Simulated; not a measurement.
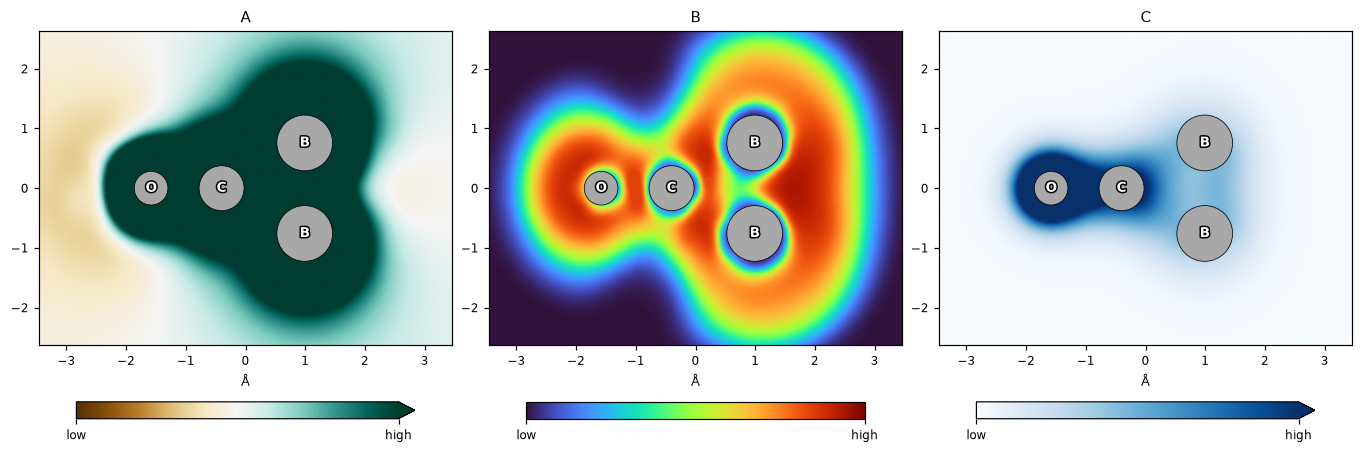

CB$_{2}$O: 3 fields on the molecular plane, with unlabelled colour scales. Grey discs cover the atomic cores.

Geometry: B3LYP-D3(BJ)/def2-SVP.

The calculation used isolated molecule in a Gaussian basis; Kohn-Sham density functional theory, functional PBE0.

Question: Match the panels to the quantities (electron density, electron localisation function and electrostatic potential).

Answer: Panel A: electrostatic potential (strongly positive close to the atoms, with negative regions outside electron-rich atoms). Panel B: electron localisation function. Panel C: electron density. From the grid: C–O (1.18 Å): ρ is about 3.6 e/Å³ halfway; the ELF peaks at about 0.85 between the atoms; a short, multiple covalent bond. B–B (1.52 Å): ρ at the midpoint is about 0.88 e/Å³; the ELF reaches about 0.55 near the midpoint.

The run behind this (4 atoms in its input) took 8.8 s of wall time on one thread of AMD EPYC (Zen 3). The host was shared with other jobs. The program was a development build.
